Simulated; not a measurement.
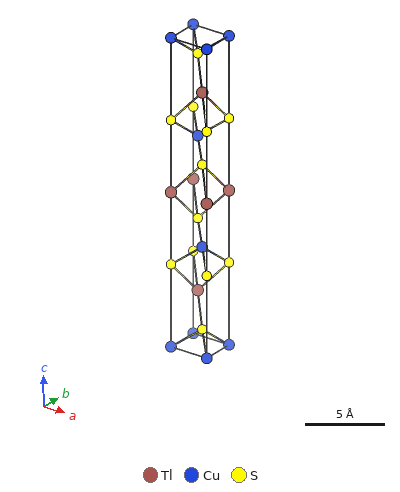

Figure 1. The input geometry (ball-and-stick view of the cell 3 times as large as that of the calculation, set on its symmetry axes, seen slightly off an axis). An atom can appear more than once, as a periodic image. Near neighbours in the periodic cell (some may lie outside the picture): Tl has 6 S at 2.94 Å; Cu has 6 S at 2.53 Å; S has 3 Cu at 2.53 Å and 3 Tl at 2.94 Å.

## Single-point calculation of TlCuS2 (part 1 of 2)

- system: TlCuS2 (R-3m, 4 atoms in the cell)
- method: DFT PBE+U, scalar-relativistic, plane waves, PAW, Ueff = 7 eV on Cu atom 2 d, spin-polarised

The structure was built on a prototype by a generator; it need not be a known phase. It belongs to a series of runs on one base structure; here: natural orbitals of the symmetric run, filled by rank.

## Log
```
Warning: crystal.symmetry: narrowed to the stabiliser of the occupation matrices — unitary ops 12 → 4; lowered by the specified shell (site 1, l: d); largest admitted image defect 4.4e-16, smallest excluded 1.5e-3 — at a rounding scale rather than a splitting's, so precision (not physics) most likely lowered the group: (i) a fixed point transcribed at too few decimals — re-emit the block at full precision (to 7 decimals or more, rounded to nearest) from a symmetrised source (a converged report's `n_mat` / `n_mat_spinor`) (of a frozen-density pass: in the run whose state it reads); (ii) an ideal-frame block (an integer orbital projector, an idealised texture) on a cell whose axes stand turned off the Cartesian frame, by the skew part of `crystal.lattice` components quoted to fewer than ~8 significant digits (a pasted vc-relax cell, a converted CIF) or by a rigid turn of the whole cell — no re-emission of the block helps: idealise the lattice (type its vectors, and each `position_ang` with them, on the ideal axes at full precision, or, with the positions in fractional coordinates, give it by lengths and angles where the standard orientation, in which the cell is then laid, is the block's frame; more digits alone cure only the first) (of a frozen-density pass: in the run whose state it reads); (iii) or the lowering is deliberate and this small, and then it is physics — the group the occupation matrices admit
basis.fft_grid_basis auto: the FFT boxes are laid along the combinations [[1, -1, 0], [0, 1, 0], [0, -1, 1]] of the cell's own vectors, 3.708, 7.063 and 3.708 Å long. The dense box has 25×48×25 points. Along the cell's own vectors, as sized, it would have 48×48×48, 3.69 times as many. Of the 12 symmetry operations that the crystal satisfies within crystal.symmetry.tolerance (time reversal apart; of a slab, those that keep its plane) the dense box along the cell's own vectors carries 12, and the one as laid loses 8 of those. basis.fft_grid_basis: typed keeps the cell's own vectors: state it where this run's energies or levels are differenced outside the engine with another run's, or held beside a run that keeps those vectors. Those combinations have planes normal to reciprocal vector 3, as the cell's own vectors have. Each planar average written beside output.write_density, output.write_potential has a row for each plane of the box: 25. The volumetric files lie along those combinations, not along the cell's own vectors: a cube or XSF file states them, and fields.json those of NumPy files.
Tl: projections on atomic orbitals take those of the free atom [Xe 4f14] 5d10 6s2 6p1, of charge +0.00 (hamiltonian.pseudopotentials.projection_atoms); the dataset's partial waves leave at most 3.0e-5 of an orbital's norm unspanned inside its sphere
Cu: projections on atomic orbitals take those of the free atom [Ne] 3s2 3p6 3d10 4s1, of charge +0.00 (hamiltonian.pseudopotentials.projection_atoms); the dataset's partial waves leave at most 2.0e-6 of an orbital's norm unspanned inside its sphere
S: projections on atomic orbitals take those of the free atom [Ne] 3s2 3p4, of charge +0.00 (hamiltonian.pseudopotentials.projection_atoms); the dataset's partial waves leave at most 1.6e-7 of an orbital's norm unspanned inside its sphere
Engine: dft, aarch64-unknown-linux-gnu
Pseudopotentials: kind: paw
Pseudopotential: Tl, paw, valence charge 13, recommended cutoff 420 eV (normal), Tl.paw
Pseudopotential: Cu, paw, valence charge 19, recommended cutoff 420 eV (normal), Cu.paw
Pseudopotential: S, paw, valence charge 6, recommended cutoff 420 eV (normal), S.paw
Functional definition: PBE
  parameter kappa = 0.804
  parameter beta = 0.06672455060314922
  exchange = pbe_x(kappa = kappa, mu = beta*pi^2/3)
  correlation = pbe_c(beta = beta)
Crystal: 4 atoms, lattice volume = 80.153 Å³
Basis set: ecut = 420 eV, 1559 PW (Γ), FFT grids on a1−a2, a2, −a2+a3, exchange–correlation on 50×96×50 points (8 copies of the dense FFT grid, shifted against one another)
Bands: 28, of which v1, the nominal top of the filled ones, is band 22 counted from 1 (21 counted from 0)
Symmetry: 4 space group operations
k-points: 68 of 216
Non-local potential: Tl, projectors of the file, l = 0: 2, l = 1: 2, l = 2: 2, l = 3: 1
Non-local potential: Cu, projectors of the file, l = 0: 3, l = 1: 2, l = 2: 3, l = 3: 1
Non-local potential: S, projectors of the file, l = 0: 2, l = 1: 2, l = 2: 2
PAW form: soft (Blöchl's): semilocal exchange-correlation on the pseudo side does not see the compensation charge
PAW one-centre angular grid: Tl, 590 points (default); XC on 64 Gauss nodes
PAW one-centre angular grid: Cu, 590 points (default); XC on 64 Gauss nodes
PAW one-centre angular grid: S, 110 points (default); XC on 64 Gauss nodes
Initial density: superposition of atomic densities (chi_scale 0.1, normalization cell, long waves kept (reshape's long-wave potential 0.34 eV rms))
Starting moments: Σ|m| = 2 μB on 1 of 4 sites
Initial wavefunctions: pseudopotential atomic-orbital guess
Functional: x = pbe(κ = 0.804, μ = 0.2195149727645171), c = pbe(β = 0.06672455060314922)
SCF iter   1: F=—  HF=-19878.097262 eV  |F-HF|=—  |Δ(HF+E_count)|=         —  Δρ=1.25e-1 (↑1.18e-1 ↓1.25e-1)  dr2=5.50e1  dr2_m=1.89e-1  M=1.991 μB ∫|m|=2.060 μB  β_m=1.00  ethr=3.10e-3  ⟨swp⟩=5.8  Hψ=15397  notcnv=0
preconditioner: auto → Kerker (q_TF=auto, 2.469 Å⁻¹)  [metal: Δε(μ)=0.031 eV  Ē_g=11.868 eV  σ=0.050 eV  W_gap=0.32  n_scr=22 (ndim 8)  ℏωp=24.9 eV  f_vac=0.000  D(μ)=0.57/eV (n_scr^D=2)]
spin=Collinear: Kerker preconditioning applied to the charge; magnetization (m = ρ↑ − ρ↓) channel mixes plain (no charge-response kernel on spin).
SCF iter   2: F=—  HF=-19870.752977 eV  |F-HF|=—  |Δ(HF+E_count)|=    7.34e0  Δρ=4.86e-2 (↑4.86e-2 ↓2.82e-2)  dr2=1.35e1  dr2_m=1.02e-1  M=1.986 μB ∫|m|=1.996 μB  β_m=0.30  ethr=3.10e-3  ⟨swp⟩=3.5  Hψ=10732  notcnv=0  defer=210
preconditioner: auto → Resta (q_TF=auto, 2.469 Å⁻¹)  ε∞=5.3  [insulator: Δε(μ)=0.058 eV  Ē_g=12.006 eV  σ=0.050 eV  W_gap=0.51  n_scr=22 (ndim 8)  ℏωp=24.9 eV  f_vac=0.000  D(μ)=0.58/eV (n_scr^D=2)  ε∞_Penn≈5.3]
spin=Collinear: Resta preconditioning applied to the charge; magnetization (m = ρ↑ − ρ↓) channel mixes plain (no charge-response kernel on spin).
SCF iter   3: F=—  HF=-19869.141005 eV  |F-HF|=—  |Δ(HF+E_count)|=    1.61e0  Δρ=1.14e-1 (↑3.04e-2 ↓1.14e-1)  dr2=3.68e0  dr2_m=3.50e0  M=0.970 μB ∫|m|=0.994 μB  β_m=0.30  ethr=3.10e-3  ⟨swp⟩=3.6  Hψ=7506  notcnv=0  defer=195
SCF iter   4: F=—  HF=-19871.592962 eV  |F-HF|=—  |Δ(HF+E_count)|=    2.45e0  Δρ=1.01e-1 (↑6.20e-2 ↓1.01e-1)  dr2=2.08e1  dr2_m=2.94e-1  M=2.000 μB ∫|m|=2.024 μB  β_m=1.00  ethr=3.10e-3  ⟨swp⟩=3.5  Hψ=10565  notcnv=0  defer=185
SCF iter   5: F=—  HF=-19868.357210 eV  |F-HF|=—  |Δ(HF+E_count)|=    3.24e0  Δρ=4.92e-2 (↑4.92e-2 ↓1.48e-2)  dr2=1.07e0  dr2_m=7.38e-1  M=1.639 μB ∫|m|=1.653 μB  β_m=0.30  ethr=3.10e-3  ⟨swp⟩=3.1  Hψ=8871  notcnv=0  defer=205
SCF iter   6: F=—  HF=-19868.561487 eV  |F-HF|=—  |Δ(HF+E_count)|=   2.04e-1  Δρ=9.30e-2 (↑3.08e-2 ↓9.30e-2)  dr2=2.79e0  dr2_m=2.79e0  M=0.934 μB ∫|m|=0.970 μB  β_m=0.30  ethr=2.43e-3  ⟨swp⟩=2.2  Hψ=7068  notcnv=0  defer=181
SCF iter   7: F=—  HF=-19868.514805 eV  |F-HF|=—  |Δ(HF+E_count)|=   4.67e-2  Δρ=2.30e-2 (↑2.30e-2 ↓2.24e-2)  dr2=4.88e-3  dr2_m=3.78e-1  M=1.352 μB ∫|m|=1.371 μB  β_m=1.00  ethr=2.43e-3  ⟨swp⟩=2.2  Hψ=6508  notcnv=0  defer=175
SCF iter   8: F=—  HF=-19868.568265 eV  |F-HF|=—  |Δ(HF+E_count)|=   5.35e-2  Δρ=1.99e-2 (↑1.71e-3 ↓1.99e-2)  dr2=2.96e-1  dr2_m=7.55e-2  M=1.153 μB ∫|m|=1.197 μB  β_m=0.30  ethr=1.11e-5  ⟨swp⟩=2.1  Hψ=7427  notcnv=0  defer=177
SCF iter   9: F=—  HF=-19868.593704 eV  |F-HF|=—  |Δ(HF+E_count)|=   2.54e-2  Δρ=1.95e-2 (↑3.30e-3 ↓1.95e-2)  dr2=3.60e-1  dr2_m=5.47e-2  M=1.472 μB ∫|m|=1.500 μB  β_m=1.00  ethr=1.11e-5  ⟨swp⟩=2.7  Hψ=8031  notcnv=0  defer=179
SCF iter  10: F=—  HF=-19868.580005 eV  |F-HF|=—  |Δ(HF+E_count)|=   1.37e-2  Δρ=9.37e-3 (↑9.37e-3 ↓1.71e-3)  dr2=8.73e-2  dr2_m=1.10e-2  M=1.444 μB ∫|m|=1.471 μB  β_m=0.30  ethr=1.11e-5  ⟨swp⟩=2.0  Hψ=7744  notcnv=0  defer=179
SCF iter  11: F=—  HF=-19868.577308 eV  |F-HF|=—  |Δ(HF+E_count)|=   2.70e-3  Δρ=7.38e-3 (↑7.24e-3 ↓7.38e-3)  dr2=1.97e-4  dr2_m=3.92e-2  M=1.337 μB ∫|m|=1.370 μB  β_m=0.30  ethr=1.11e-5  ⟨swp⟩=2.0  Hψ=5573  notcnv=0  defer=178
Mixer restart at iter 11: flushing history
SCF iter  12: F=—  HF=-19870.133148 eV  |F-HF|=—  |Δ(HF+E_count)|=         —  Δρ=6.37e-2 (↑8.33e-3 ↓6.37e-2)  dr2=2.57e0  dr2_m=8.92e-1  M=0.756 μB ∫|m|=0.848 μB  β_m=0.30  ethr=4.47e-7  ⟨swp⟩=2.6  Hψ=7214  notcnv=0  defer=178
SCF iter  13: F=—  HF=-19871.169787 eV  |F-HF|=—  |Δ(HF+E_count)|=    1.04e0  Δρ=2.68e-2 (↑1.61e-2 ↓2.68e-2)  dr2=2.87e-1  dr2_m=3.23e-1  M=0.832 μB ∫|m|=0.911 μB  β_m=0.30  ethr=4.47e-7  ⟨swp⟩=4.0  Hψ=13103  notcnv=0  defer=177
SCF iter  14: F=—  HF=-19871.788641 eV  |F-HF|=—  |Δ(HF+E_count)|=   6.19e-1  Δρ=3.50e-2 (↑1.28e-2 ↓3.50e-2)  dr2=5.70e-1  dr2_m=4.07e-1  M=0.695 μB ∫|m|=0.787 μB  β_m=0.30  ethr=4.47e-7  ⟨swp⟩=3.1  Hψ=10214  notcnv=0  defer=185
SCF iter  15: F=—  HF=-19873.228695 eV  |F-HF|=—  |Δ(HF+E_count)|=    1.44e0  Δρ=1.00e-1 (↑4.23e-2 ↓1.00e-1)  dr2=1.44e1  dr2_m=6.44e-1  M=1.568 μB ∫|m|=1.593 μB  β_m=1.00  ethr=4.47e-7  ⟨swp⟩=5.7  Hψ=16474  notcnv=0  defer=185
SCF iter  16: F=—  HF=-19871.964406 eV  |F-HF|=—  |Δ(HF+E_count)|=    1.26e0  Δρ=6.99e-2 (↑3.11e-2 ↓6.99e-2)  dr2=1.20e0  dr2_m=1.86e0  M=0.692 μB ∫|m|=0.737 μB  β_m=0.30  ethr=4.47e-7  ⟨swp⟩=4.7  Hψ=15253  notcnv=0  defer=179
SCF iter  17: F=—  HF=-19872.345644 eV  |F-HF|=—  |Δ(HF+E_count)|=   3.81e-1  Δρ=5.47e-2 (↑2.10e-2 ↓5.47e-2)  dr2=9.00e-1  dr2_m=1.05e0  M=0.673 μB ∫|m|=0.713 μB  β_m=0.30  ethr=4.47e-7  ⟨swp⟩=3.1  Hψ=10954  notcnv=0  defer=177
SCF iter  18: F=—  HF=-19872.603492 eV  |F-HF|=—  |Δ(HF+E_count)|=   2.58e-1  Δρ=3.67e-2 (↑3.67e-2 ↓9.21e-3)  dr2=1.44e0  dr2_m=1.50e-1  M=0.752 μB ∫|m|=0.825 μB  β_m=0.30  ethr=4.47e-7  ⟨swp⟩=5.0  Hψ=14870  notcnv=0  defer=177
Mixer restart at iter 18: flushing history
spin-set hold released at iteration 18 (site moments' squared step at or under half its running peak, from the soft ceiling on): the magnetisation degrees of freedom join the quasi-Newton model from the next iteration; the mixer history was flushed
SCF iter  19: F=—  HF=-19872.536532 eV  |F-HF|=—  |Δ(HF+E_count)|=   6.70e-2  Δρ=3.02e-2 (↑1.44e-2 ↓3.02e-2)  dr2=1.13e-1  dr2_m=3.59e-1  M=0.653 μB ∫|m|=0.693 μB  β_m=0.29  ethr=4.47e-7  ⟨swp⟩=4.2  Hψ=13650  notcnv=0  defer=185
SCF iter  20: F=—  HF=-19872.557433 eV  |F-HF|=—  |Δ(HF+E_count)|=   2.09e-2  Δρ=1.66e-2 (↑1.66e-2 ↓1.65e-2)  dr2=2.90e-3  dr2_m=2.00e-1  M=0.631 μB ∫|m|=0.674 μB  β_m=0.16  ethr=4.47e-7  ⟨swp⟩=4.0  Hψ=11945  notcnv=0  defer=177
SCF iter  21: F=—  HF=-19872.619242 eV  |F-HF|=—  |Δ(HF+E_count)|=   6.18e-2  Δρ=1.41e-2 (↑1.27e-2 ↓1.41e-2)  dr2=1.36e-3  dr2_m=1.31e-1  M=0.554 μB ∫|m|=0.593 μB  β_m=0.24  ethr=4.47e-7  ⟨swp⟩=2.5  Hψ=7532  notcnv=0  defer=177
SCF iter  22: F=—  HF=-19872.689290 eV  |F-HF|=—  |Δ(HF+E_count)|=   7.00e-2  Δρ=8.66e-3 (↑8.66e-3 ↓5.39e-3)  dr2=8.85e-3  dr2_m=3.60e-2  M=0.386 μB ∫|m|=0.417 μB  β_m=0.75  ethr=4.47e-7  ⟨swp⟩=3.0  Hψ=10384  notcnv=0  defer=177
SCF iter  23: F=—  HF=-19872.713911 eV  |F-HF|=—  |Δ(HF+E_count)|=   2.46e-2  Δρ=4.26e-3 (↑1.48e-3 ↓4.26e-3)  dr2=1.89e-2  dr2_m=2.39e-3  M=0.099 μB ∫|m|=0.111 μB  β_m=0.88  ethr=4.47e-7  ⟨swp⟩=3.0  Hψ=10859  notcnv=0  defer=180
SCF iter  24: F=—  HF=-19872.714379 eV  |F-HF|=—  |Δ(HF+E_count)|=   4.68e-4  Δρ=8.42e-4 (↑8.42e-4 ↓5.99e-4)  dr2=1.95e-4  dr2_m=3.70e-4  M=0.071 μB ∫|m|=0.076 μB  β_m=0.93  ethr=4.47e-7  ⟨swp⟩=3.1  Hψ=8646  notcnv=0  defer=166
SCF iter  25: F=—  HF=-19872.714830 eV  |F-HF|=—  |Δ(HF+E_count)|=   4.51e-4  Δρ=5.96e-4 (↑4.48e-4 ↓5.96e-4)  dr2=4.04e-4  dr2_m=8.47e-5  M=0.059 μB ∫|m|=0.062 μB  β_m=0.97  ethr=4.43e-7  ⟨swp⟩=2.0  Hψ=6091  notcnv=0  defer=166
SCF iter  26: F=—  HF=-19872.714999 eV  |F-HF|=—  |Δ(HF+E_count)|=   1.69e-4  Δρ=6.14e-4 (↑1.36e-4 ↓6.14e-4)  dr2=2.75e-4  dr2_m=7.17e-5  M=0.029 μB ∫|m|=0.030 μB  β_m=0.96  ethr=4.43e-7  ⟨swp⟩=2.0  Hψ=6090  notcnv=0  defer=166
SCF iter  27: F=—  HF=-19872.715026 eV  |F-HF|=—  |Δ(HF+E_count)|=   2.72e-5  Δρ=1.42e-4 (↑6.68e-5 ↓1.42e-4)  dr2=8.86e-6  dr2_m=7.01e-6  M=0.014 μB ∫|m|=0.014 μB  β_m=0.98  ethr=4.43e-7  ⟨swp⟩=2.0  Hψ=4942  notcnv=0  defer=166
SCF iter  28: F=—  HF=-19872.715034 eV  |F-HF|=—  |Δ(HF+E_count)|=   8.46e-6  Δρ=2.25e-5 (↑1.32e-5 ↓2.25e-5)  dr2=4.69e-7  dr2_m=9.24e-8  M=0.002 μB ∫|m|=0.002 μB  β_m=0.99  ethr=2.01e-8  ⟨swp⟩=2.0  Hψ=6111  notcnv=0  defer=166
SCF iter  29: F=—  HF=-19872.715035 eV  |F-HF|=—  |Δ(HF+E_count)|=   1.69e-7  Δρ=9.45e-6 (↑9.18e-6 ↓9.45e-6)  dr2=1.53e-7  dr2_m=5.44e-9  M=-0.000 μB ∫|m|=0.000 μB  β_m=0.92  ethr=1.06e-9  ⟨swp⟩=2.0  Hψ=6566  notcnv=0  defer=166
iter 30 did not close the SCF: its close was put off for a magnetic moment that had not settled (scf_convergence_deferred on its scf_iter line)
SCF iter  30: F=-19872.715035 eV  HF=-19872.715035 eV  |F-HF|=1.71e-9  |Δ(HF+E_count)|=   1.49e-8  Δρ=1.73e-6 (↑1.73e-6 ↓1.22e-6)  dr2=3.81e-9  dr2_m=3.48e-10  M=-0.000 μB ∫|m|=0.000 μB  β_m=0.96  ethr=2.27e-10  ⟨swp⟩=13.3  Hψ=25331  notcnv=0
SCF iter  31: F=-19872.715035 eV  HF=-19872.715035 eV  |F-HF|=1.68e-9  |Δ(HF+E_count)|=  8.66e-10  Δρ=8.76e-7 (↑8.76e-7 ↓8.47e-7)  dr2=1.59e-9  dr2_m=2.61e-11  M=-0.000 μB ∫|m|=0.000 μB  ethr=8.67e-12  ⟨swp⟩=4.4  Hψ=18710  notcnv=0
WARN: the starting moments were not kept: the SCF closed with an absolute magnetisation of 1.8e-5 μB, where they sum to 2 μB in size (1 site). That is at most 0.1 of that sum. Measured as dr2_m measures the in/out step, that magnetisation stands 4.5e-11 eV from none, at or under the dr2_threshold of 1.0e-7 eV: it is no larger than a step whose dr2_m would equal this threshold. The system may hold no moment; this SCF shows only that its start led to no more than that. To try another start: raise the starting moments (crystal.atoms[].spin, magnetization.per_species, magnetization.initial_magnetization, or on a non-collinear deck that types none of these the spinor_matrix: blocks that start its atoms; where the total moment is fixed, keep their sum and leave initial_magnetization as it is; typed ones take the place of any that the run laid by itself, positive ones on a crystal's lanthanoids without a Hubbard term where scf.initial_density.shell_occupations: [] is typed) or, if the notice of its spin-set hold's release reads "site moments contracting" or "site moments show no strong build", lengthen the hold (scf.mixing.spin_hold: { on: { confirm: 4 } }). Each may lead to a state that holds a moment. A second SCF, from the converged charge density, with the starting moments and any scf.initial_density.shell_occupations laid on it anew, would have followed, and was not run: the deck does not ask for one (magnetization.retry_lost_moments is false, the default). To let it run, set magnetization.retry_lost_moments: true and run the deck again, where that key's refused combinations let it; where memory then withholds it, that run's warning says so.
WARN: hamiltonian.hubbard: on 1 of 2 specified blocks the occupation matrix of this SCF's result fails the test of the specified filling. At site 1 ↓ (sites count from 0 in the list of atoms of the cell that this SCF solves) the least filled combination of the orbitals specified full has occupation 0.994, and the fullest combination of the orbitals specified empty has occupation 0.954; the filling counts as kept where the first is at least 0.75 and exceeds the second by more than 0.25. The state of this SCF's result may not hold the specified filling, though these bounds can also misjudge a state that does. This warning does not say which state is lower in energy, or whether the specified filling is a self-consistent state at all; see hamiltonian.hubbard.sites[].starting_ns, Limitations, and scf.initial_density.shell_occupations in the input reference
SCF 1 converged in 31 iterations: F = -19872.715035 eV  dr2 = 1.59e-9
  greatest PAW one-centre occupation: 1.000 electrons in one spin orbital (limit 2), on the Cu atom at site 1 (counted from 0), in its partial waves of l = 0
```

Timing: the run behind this (4 atoms in its input) took 33 s (wall time) on 2 threads of Arm Neoverse V2, with a peak memory of 0.62 GiB. Command: `dft run input.yaml --threads 2 --pin off --max-ram 3072MiB --backend cpu --events-out ev --progress --plain --runs-dir out`. The host was shared with other jobs. The program was a development build.
